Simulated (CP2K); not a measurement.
# A workflow on SnH3 (SMILES [SnH3])

Aim: a structure relaxation (doublet SnH3, GFN1-xTB), then energy and gradient (quartet SnH3, GFN1-xTB), then energy and gradient (quartet SnH3, GFN1-xTB), then a geometry optimisation (quartet SnH3, GFN1-xTB), then a structure relaxation (quartet SnH3, GFN1-xTB), then energy and gradient (doublet SnH3, GFN1-xTB) of H3Sn. 

Program for the calculation: CP2K 2026.2.

2 further runs of the same task are left out: 2 set aside as unsound or not needed.

## Step 1: The structure to begin with

SnH3: 4 atoms, total charge 0, spin state doublet. As SMILES, `[SnH3]`. The coordinates come from a PBE0-D4/def2-TZVP relaxation. The run starts from this shape.

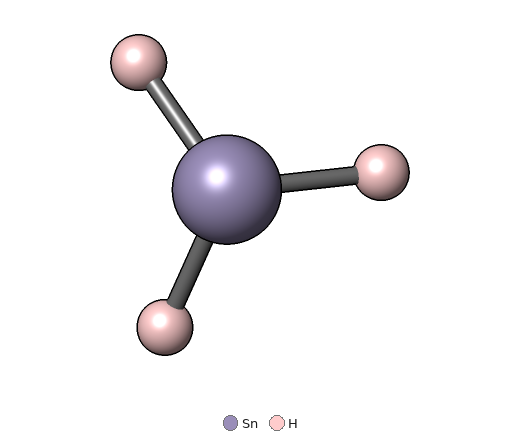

The structure, seen from a chosen angle (tin purple, hydrogen pink).

## Step 2: A structure relaxation at GFN1-xTB (run 1)

File gas.inp:

```
&GLOBAL
   PROJECT gas
   RUN_TYPE GEO_OPT
   PRINT_LEVEL LOW
&END GLOBAL

&FORCE_EVAL
   METHOD QS
   &DFT
      CHARGE 0
      MULTIPLICITY 2
      UKS T
      # Quickstep
      &QS
         METHOD XTB
         EPS_DEFAULT 1.0E-10
         &XTB
            GFN_TYPE 1
            CHECK_ATOMIC_CHARGES F
         &END XTB
      &END QS
      # isolated system
      &POISSON
         PERIODIC NONE
         POISSON_SOLVER ANALYTIC
      &END POISSON
      &SCF
         SCF_GUESS ATOMIC
         EPS_SCF 1.0E-07
         MAX_SCF 150
         ADDED_MOS 2
         &DIAGONALIZATION
            ALGORITHM STANDARD
         &END DIAGONALIZATION
         &MIXING
            METHOD BROYDEN_MIXING
            ALPHA 0.4
            NBUFFER 8
         &END MIXING
         &SMEAR ON
            METHOD FERMI_DIRAC
            ELECTRONIC_TEMPERATURE [K] 300
         &END SMEAR
      &END SCF
      # extra output
      &PRINT
         &MOMENTS
            PERIODIC F
            REFERENCE COM
            MAX_MOMENT 1
         &END MOMENTS
         &MULLIKEN OFF
         &END MULLIKEN
         &HIRSHFELD OFF
         &END HIRSHFELD
      &END PRINT
   &END DFT
   &SUBSYS
      # vacuum box
      &CELL
         ABC [angstrom] 18.2 18.5 18.2
         PERIODIC NONE
      &END CELL
      &COORD
         UNIT bohr
         Sn     0.5295013    -0.3998660    -0.5134386
         H      1.9940390     0.0207870     2.3464729
         H     -2.1259419    -2.2151370    -0.1209425
         H     -0.2927186     2.4802655    -1.7504533
      &END COORD
      &TOPOLOGY
         &CENTER_COORDINATES
         &END CENTER_COORDINATES
      &END TOPOLOGY
   &END SUBSYS
&END FORCE_EVAL

# ionic moves
&MOTION
   &GEO_OPT
      OPTIMIZER LBFGS
      MAX_ITER 100
      MAX_FORCE 4.5E-04
      RMS_FORCE 3.0E-04
   &END GEO_OPT
   &PRINT
      &TRAJECTORY
         &EACH
            GEO_OPT 1
         &END EACH
      &END TRAJECTORY
      &FORCES ON
         &EACH
            GEO_OPT 1
         &END EACH
      &END FORCES
      &RESTART OFF
      &END RESTART
      &RESTART_HISTORY OFF
      &END RESTART_HISTORY
   &END PRINT
&END MOTION
```

Command:

```sh
$ OMP_NUM_THREADS=1 cp2k.psmp gas.inp > gas.out
```

What it wrote:

```text
CP2K| version string:                                       CP2K version 2026.2
[...]
 GLOBAL| Method name                                                        CP2K
[...]
 GLOBAL| Run type                                                        GEO_OPT
[...]
                             - Atoms:                                          4
[...]
                             - Spherical basis functions:                     15
[...]
 Number of electrons:                                                          4
[...]
     1 NoMix/Diag. 0.40E+00    0.0     0.09846314        -4.0334848395 -4.03E+00
[...]
  *** SCF run converged in    11 steps ***
[...]
 ENERGY| Total FORCE_EVAL ( QS ) energy [hartree]             -4.034803059354488
[...]
 OPT| Step number                                                              1
[...]
 OPT| Total energy [hartree]                                       -4.0391023477
[...]
 OPT| Step number                                                              5
[...]
 OPT| Total energy [hartree]                                       -4.0405868443
[...]
 OPT| Step number                                                              6
[...]
 OPT| Total energy [hartree]                                       -4.0405868636
[...]
 ***                    GEOMETRY OPTIMIZATION COMPLETED                      ***
[...]
    14 Broy./Diag. 0.40E+00    0.0     0.00000009        -4.0405868656  5.69E-10
  *** SCF run converged in    14 steps ***
[...]
  Fermi energy:                                                -0.38023344489172
[...]
 TB_DIPOLE| Moment [Debye]          0.05252403      -0.03874245      -0.05258444
 TB_DIPOLE| Derivative [a.u.]       0.00000000       0.00000000       0.00000000
 ENERGY| Total FORCE_EVAL ( QS ) energy [hartree]             -4.040586865601552
[...]
```

It took 1.9 s on 1 thread of Intel Xeon Platinum 8259CL at 2.50GHz (Skylake/Cascade Lake), shared host; peak memory 0.19 GiB.

## Step 3: The quartet: energy and forces at GFN1-xTB (run 2)

File qs.inp:

```
&GLOBAL
    PROJECT_NAME qs
    RUN_TYPE ENERGY_FORCE
    PRINT_LEVEL MEDIUM
&END

&FORCE_EVAL
    METHOD Quickstep
    &DFT
        MULTIPLICITY 4
        UKS T
        &QS
            METHOD XTB
            EPS_DEFAULT 1.0E-10
            &XTB
                GFN_TYPE 1
                CHECK_ATOMIC_CHARGES F
            &END
        &END
        &POISSON
            PERIODIC NONE
            POISSON_SOLVER ANALYTIC
        &END
        &SCF
            SCF_GUESS ATOMIC
            EPS_SCF 1.0E-07
            MAX_SCF 100
            ADDED_MOS 8
            &DIAGONALIZATION
                ALGORITHM STANDARD
            &END
            &MIXING
                METHOD BROYDEN_MIXING
                ALPHA 0.2
                NBUFFER 8
            &END
        &END
        &PRINT
            &MOMENTS
                PERIODIC F
                REFERENCE COM
                MAX_MOMENT 1
            &END
            &MO ON
                ENERGIES T
                OCCUPATION_NUMBERS T
                NDIGITS 6
                &EACH
                    QS_SCF 0
                &END
                ADD_LAST NUMERIC
            &END
            &HIRSHFELD OFF
            &END
        &END
    &END
    &SUBSYS
        &CELL
            ABC 18.1 18.4 18.1
            PERIODIC NONE
        &END
        &COORD
            UNIT bohr
            Sn    17.9832536    16.8064286    16.1935526
            H     19.0996830    17.4184995    19.2134389
            H     15.1592223    15.2799834    16.8535300
            H     16.9125575    19.7707475    15.2951088
        &END
        &TOPOLOGY
            &CENTER_COORDINATES
            &END
        &END
    &END
    &PRINT
        &FORCES ON
        &END
    &END
&END
```

Command:

```sh
$ OMP_NUM_THREADS=1 cp2k.psmp qs.inp > qs.out
```

What it wrote:

```text
CP2K| version string:                                       CP2K version 2026.2
 CP2K| Input file name                                                    qs.inp

[... 50 lines left out ...]
 xTB| tblite SCC mixer min weight:                                     1.000E+00
[... 1 line left out ...]
 xTB| tblite SCC mixer weight factor:                                  1.000E-02
[... 223 lines left out ...]
  Core Hamiltonian energy:                                     -3.73554490056549
[... 1 line left out ...]
  Electronic energy:                                            0.00528978683372
[... 1 line left out ...]
  Dispersion energy:                                           -0.00054520149752
[... 2 lines left out ...]
  Total energy:                                                -3.72275804331547

 *******************************************************************************
 *   ___                                                                       *
 *  /   \                                                                      *
 * [ABORT]                                                                     *
 *  \___/     SCF run NOT converged. To continue the calculation regardless,   *
 *    |             please set the keyword IGNORE_CONVERGENCE_FAILURE.         *
 *  O/|                                                                        *
 * /| |                                                                        *
 * / \                                                            qs_scf.F:702 *
 *******************************************************************************

 ===== Routine Calling Stack =====

            4 scf_env_do_scf
            3 qs_energies
            2 qs_forces
            1 CP2K
```

It took 1.5 s on 1 thread of Intel Xeon Platinum 8259CL at 2.50GHz (Skylake/Cascade Lake), shared host; peak memory 0.19 GiB.

The run stopped without converging.

## Step 4: The quartet: energy and gradient at GFN1-xTB (run 3)

File gas.inp:

```
&GLOBAL
  PROJECT_NAME gas
  RUN_TYPE ENERGY_FORCE
  PRINT_LEVEL MEDIUM
&END GLOBAL

&FORCE_EVAL
  METHOD QUICKSTEP
  &DFT
    MULTIPLICITY 4
    UKS T
    &QS
      METHOD XTB
      EPS_DEFAULT 1.0E-10
      &XTB
        GFN_TYPE 1
        CHECK_ATOMIC_CHARGES F
      &END XTB
    &END QS
    &POISSON
      PERIODIC NONE
      POISSON_SOLVER ANALYTIC
    &END POISSON
    &SCF
      SCF_GUESS ATOMIC
      EPS_SCF 1.0E-07
      MAX_SCF 40
      &OT
        MINIMIZER CG
        PRECONDITIONER FULL_SINGLE_INVERSE
      &END OT
      &OUTER_SCF
        EPS_SCF 1.0E-07
        MAX_SCF 10
      &END OUTER_SCF
    &END SCF
    &PRINT
      &MOMENTS
        PERIODIC F
        REFERENCE COM
        MAX_MOMENT 1
      &END MOMENTS
      &MO_CUBES
        NLUMO 3
        NHOMO -1
        WRITE_CUBE F
      &END MO_CUBES
      &HIRSHFELD OFF
      &END HIRSHFELD
    &END PRINT
  &END DFT
  &SUBSYS
    &CELL
      ABC 18.1 18.4 18.1
      PERIODIC NONE
    &END CELL
    &COORD
      UNIT bohr
      Sn    17.9832536    16.8064286    16.1935526
      H     19.0996830    17.4184995    19.2134389
      H     15.1592223    15.2799834    16.8535300
      H     16.9125575    19.7707475    15.2951088
    &END COORD
    &TOPOLOGY
      &CENTER_COORDINATES
      &END CENTER_COORDINATES
    &END TOPOLOGY
  &END SUBSYS
  &PRINT
    &FORCES ON
    &END FORCES
  &END PRINT
&END FORCE_EVAL
```

Command:

```sh
$ OMP_NUM_THREADS=1 cp2k.psmp -i gas.inp > gas.out 2>&1
```

What it wrote:

```text
CP2K| version string:                                       CP2K version 2026.2
[...]
 GLOBAL| Method name                                                        CP2K
[...]
 GLOBAL| Run type                                                   ENERGY_FORCE
[...]
                             - Atoms:                                          4
[...]
                             - Spherical basis functions:                     15
[...]
 Number of electrons:                                                          5
[...]
     1 OT CG       0.80E-01    0.0     0.03847426        -3.7046152356 -3.70E+00
[...]
    23 OT CG       0.17E+00    0.0     0.00000007        -3.7197357334 -2.34E-13
  *** SCF run converged in    23 steps ***
[...]
 TB_DIPOLE| Moment [Debye]         -0.46087736      -0.26439301       1.00896044
 TB_DIPOLE| Derivative [a.u.]       0.00000000       0.00000000       0.00000000
[...]
 ENERGY| Total FORCE_EVAL ( QS ) energy [hartree]             -3.719735733419935
 FORCES| Atomic forces [hartree/bohr]
 FORCES|   Atom     x               y               z               |f|
 FORCES|      1  4.00292185E-02  2.20571561E-02 -8.68034453E-02   9.81004311E-02
 FORCES|      2 -1.31668732E-02 -6.91417188E-03  4.74116230E-02   4.96893783E-02
 FORCES|      3 -2.70583406E-02 -1.44471548E-02  3.90977663E-02   4.96941587E-02
 FORCES|      4  1.95995322E-04 -6.95829445E-04  2.94055994E-04   7.80424058E-04
 FORCES| Sum    -5.66495635E-18  3.68628739E-18  3.79470760E-18
 FORCES| Total atomic force                                       7.75114514E-18
[...]
```

Run time: 3.6 s. Hardware: 1 thread of Intel Xeon Platinum 8259CL at 2.50GHz (Skylake/Cascade Lake), shared host; peak memory 0.2 GiB.

(Continued in part 2 of 2.)
